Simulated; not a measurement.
# Er²⁺ in [Xe] 4f11.75 5d0.25: an all-electron calculation

Aim: the levels, the sizes of the orbitals and the parts of the energy of the erbium ion Er2+.

The numbers are computed with a radial shooting solver on a logarithmic mesh, Libxc functionals (scalar-relativistic Kohn-Sham, BP86, spin-polarised, spherical densities, point nucleus; open shells are filled with parallel spins first), except any that are marked as measured or tabulated.

## (1) What is computed

```
element       : erbium (Z = 68)
charge        : +2
electrons     : 66
configuration : [Xe] 4f11.75 5d0.25
```

In the logs a row gives level, spin channel, occupation and eigenvalue; Etot, Ekin, Encl (electron-nucleus), Eh (Hartree) and Exc are energies, all in hartree; err is the last residual, it the number of iterations.

## (2) Self-consistent calculation

Settings of this run:

```text
Z 68
configuration [Xe] 4f11.75 5d0.25 6s0 6p0 5f0 6d0
relativity scalar-relativistic
functional b88,p86
spin polarised
nucleus point
c 137.035999084
```

The program printed:

```text
1s      1   1.0000       -2109.44608986
2s      1   1.0000        -354.85622387
2p      1   3.0000        -313.90373608
3s      1   1.0000         -79.98658317
3p      1   3.0000         -67.53072327
3d      1   5.0000         -51.94084359
4s      1   1.0000         -16.28149931
4p      1   3.0000         -12.18463590
4d      1   5.0000          -6.69897315
4f      1   7.0000          -0.72762326
5s      1   1.0000          -2.49446213
5p      1   3.0000          -1.54496465
5d      1   0.2500          -0.51736646
6s      1   0.0000          -0.55261756
6p      1   0.0000          -0.37987452
5f      1   0.0000          -0.15196158
6d      1   0.0000          -0.20427320
1s      2   1.0000       -2109.44611899
2s      2   1.0000        -354.85511143
2p      2   3.0000        -313.90291856
3s      2   1.0000         -79.95191225
3p      2   3.0000         -67.49611296
3d      2   5.0000         -51.91429392
4s      2   1.0000         -16.20817607
4p      2   3.0000         -12.11250662
4d      2   5.0000          -6.62820132
4f      2   4.7500          -0.66484698
5s      2   1.0000          -2.45748055
5p      2   3.0000          -1.51606171
5d      2   0.0000          -0.50074320
6s      2   0.0000          -0.54018126
6p      2   0.0000          -0.37193156
5f      2   0.0000          -0.15021212
6d      2   0.0000          -0.20180589
Etot -13087.440390890551
Ekin 14190.988292036305
Encl -32081.31034210905
Eh 5081.918075833802
Exc -279.0364166516087
err 1.4708386191711316e-09
it 16
```

## (3) Orbitals and density

From the orbitals of this run (lengths in bohr):

| level | occupation | energy (eV) | <r> | outermost maximum (interpolated) | 90 % within | nodes |
| --- | --- | --- | --- | --- | --- | --- |
| 1s down | 1 | -57401 | 0.02037 | 0.0129 | 0.0369 | 0 |
| 1s up | 1 | -57401 | 0.02037 | 0.0129 | 0.0369 | 0 |
| 2s up | 1 | -9656.1 | 0.08645 | 0.0732 | 0.134 | 1 |
| 2s down | 1 | -9656.1 | 0.08645 | 0.0732 | 0.134 | 1 |
| 2p up | 3 | -8541.8 | 0.07671 | 0.0596 | 0.125 | 0 |
| 2p down | 3 | -8541.7 | 0.07671 | 0.0596 | 0.125 | 0 |
| 3s up | 1 | -2176.5 | 0.2253 | 0.207 | 0.330 | 2 |
| 3s down | 1 | -2175.6 | 0.2253 | 0.207 | 0.330 | 2 |
| 3p up | 3 | -1837.6 | 0.2245 | 0.204 | 0.336 | 1 |
| 3p down | 3 | -1836.7 | 0.2245 | 0.204 | 0.336 | 1 |
| 3d up | 5 | -1413.4 | 0.2038 | 0.166 | 0.317 | 0 |
| 3d down | 5 | -1412.7 | 0.2037 | 0.166 | 0.317 | 0 |
| 4s up | 1 | -443.04 | 0.5080 | 0.474 | 0.730 | 3 |
| 4s down | 1 | -441.05 | 0.5080 | 0.474 | 0.730 | 3 |
| 4p up | 3 | -331.56 | 0.5389 | 0.495 | 0.784 | 2 |
| 4p down | 3 | -329.60 | 0.5390 | 0.495 | 0.784 | 2 |
| 4d up | 5 | -182.29 | 0.5833 | 0.512 | 0.877 | 1 |
| 4d down | 5 | -180.36 | 0.5837 | 0.512 | 0.878 | 1 |
| 5s up | 1 | -67.878 | 1.246 | 1.11 | 1.80 | 4 |
| 5s down | 1 | -66.871 | 1.250 | 1.11 | 1.81 | 4 |
| 5p up | 3 | -42.041 | 1.474 | 1.27 | 2.17 | 3 |
| 5p down | 3 | -41.254 | 1.481 | 1.27 | 2.18 | 3 |
| 4f up | 7 | -19.800 | 0.8005 | 0.508 | 1.39 | 0 |
| 4f down | 4.75 | -18.091 | 0.8149 | 0.509 | 1.43 | 0 |
| 6s up | 0 | -15.037 | 3.257 | 2.90 | 4.70 | 5 |
| 6s down | 0 | -14.699 | 3.294 | 2.92 | 4.77 | 5 |
| 5d up | 0.25 | -14.078 | 2.360 | 1.85 | 3.67 | 2 |
| 5d down | 0 | -13.626 | 2.391 | 1.87 | 3.73 | 2 |
| 6p up | 0 | -10.337 | 4.130 | 3.65 | 6.00 | 4 |
| 6p down | 0 | -10.121 | 4.199 | 3.70 | 6.10 | 4 |

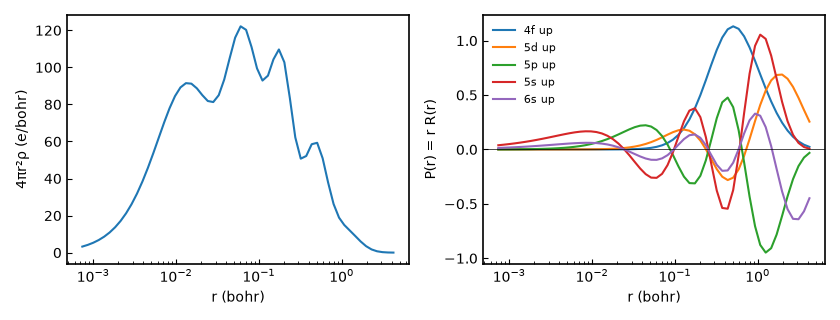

Radial density (left) and radial functions of outer levels (right).

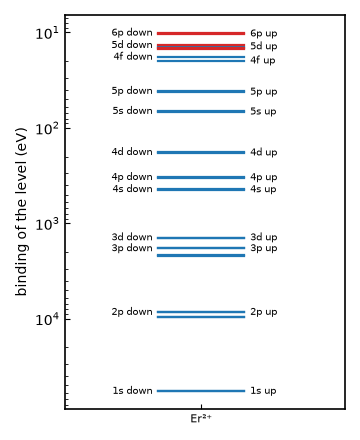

Level scheme on a logarithmic scale; filled levels blue, empty ones red.

Slater integrals of the outer shells (eV):

| integral | shells | value |
| --- | --- | --- |
| F0 | 5d, 5d | 10.461 |
| F2 | 5d, 5d | 5.354 |
| F4 | 5d, 5d | 3.488 |
| F0 | 5d, 4f | 13.549 |
| F2 | 5d, 4f | 3.115 |
| F4 | 5d, 4f | 1.496 |
| G1 | 5d, 4f | 1.609 |
| G3 | 5d, 4f | 1.219 |
| G5 | 5d, 4f | 0.908 |
| F0 | 5d, 5p | 12.474 |

X-ray form factor f at sin θ/λ (1/Å): 0.05: 65.31, 0.15: 60.55, 0.25: 53.65, 0.4: 43.93, 0.6: 34.38, 1: 22.58, 1.5: 16.07.

## (4) Summary of results

```
                        quantity                   value
                    total energy     -13087.4404 hartree
exchange-correlation share of it                  2.13 %
                            −T/E                  1.0843
          highest occupied level       5d up, -14.078 eV
    most extended occupied level  5d up, <r> = 2.36 bohr
 radius at density 0.001 e/bohr³               3.40 bohr
    maxima of the radial density                       4
```

**Reading.** The radial density shows 4 maxima for 5 occupied principal shells; where shells overlap, one shows as a shoulder or not at all. −T/E is 1.084: with relativity the kinetic term as defined here no longer equals −E. This is not the tabulated ground configuration, so its levels and sizes aren't those of the ground state, and no measured value stands beside it.

Timing: the run behind this took 0.33 s (wall time) on one thread (processor not recorded).
